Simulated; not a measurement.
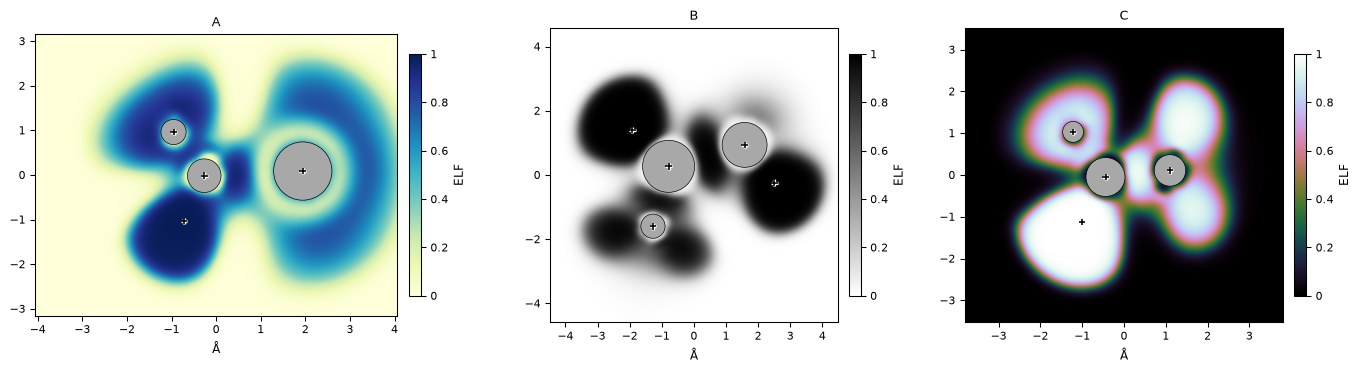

The electron localisation function of 3 systems, each on a plane through atoms (crosses mark nuclei in the plane; grey discs cover the cores).

Computed with isolated molecule in a Gaussian basis; Kohn-Sham density functional theory, functional PBE0.

System 1: CHOSb (triplet), the molecular plane. Geometry: PBE0-D4/def2-TZVP; core potentials replace the inner electrons of Sb.

```xyz
4

C    -3.4339    0.8584    0.9309
O    -3.2208    1.6379    0.0486
Sb   -4.2058    1.4856    2.9065
H    -3.2487   -0.2307    0.7888
```

System 2: CH6AlGaSi, the plane of atoms Al2, Si4 and H5. Geometry: PBE0-D3(BJ)/def2-SVP.

```yaml
atoms:
  - { symbol: C, position_ang: [-2.7464, -2.6639, 0.2352] }
  - { symbol: Al, position_ang: [-1.2211, -1.5543, -0.1666] }
  - { symbol: Ga, position_ang: [-3.6739, -2.6374, 2.0543] }
  - { symbol: Si, position_ang: [-1.5378, 0.7318, -1.0164] }
  - { symbol: H, position_ang: [-2.9853, 1.0782, -1.2113] }
  - { symbol: H, position_ang: [-0.8573, 0.9386, -2.3384] }
  - { symbol: H, position_ang: [-0.9680, 1.7585, -0.0797] }
  - { symbol: H, position_ang: [-2.4906, -3.7384, 0.1314] }
  - { symbol: H, position_ang: [-3.5907, -2.4293, -0.4447] }
  - { symbol: H, position_ang: [0.2548, -2.0663, 0.1664] }
```

System 3: CH5BFSi (SMILES FBC[SiH2]) (doublet), the plane of atoms C1, B2 and F3. Geometry: PBE0-D3(BJ)/def2-SVP.

```xyz
9

C    -1.2116    0.9452    1.8095
B    -0.5145    1.6585    0.6214
F    -1.2462    2.1961   -0.3494
Si   -1.2456   -0.8841    1.3112
H     0.6894    1.7167    0.4922
H    -0.6295    1.0098    2.7413
H    -2.2473    1.2817    1.9713
H    -1.9888   -1.0989    0.0305
H     0.1327   -1.4566    1.2065
```

Question: Which map belongs to which system?

Answer: Panel A is system 1, CHOSb: the plane holds C, O, Sb and H. C–O (1.20 Å): the ELF peaks at about 0.85 between the atoms: a short, multiple covalent bond. Panel B is system 2, CH6AlGaSi: the plane holds C, Al, Si and H. C–Al (1.93 Å): the ELF peaks at about 0.95 between the atoms: a shared but strongly polarised pair. Panel C is system 3, CH5BFSi: the plane holds C, B, F and H. B–F (1.33 Å): the ELF peaks at about 0.85 between the atoms: a shared but strongly polarised pair.

Cost: 3 timed runs behind this (inputs of 4 to 10 atoms) took 3.3 to 12 s of wall time each, on 2 threads of Arm Neoverse V1 or Arm Neoverse V2. Launch command: `dft run input.yaml --threads 2 --pin off --max-ram 4350MiB --events-out events.jsonl --progress --plain --runs-dir runs`. The hosts were shared, and the program was a development build.
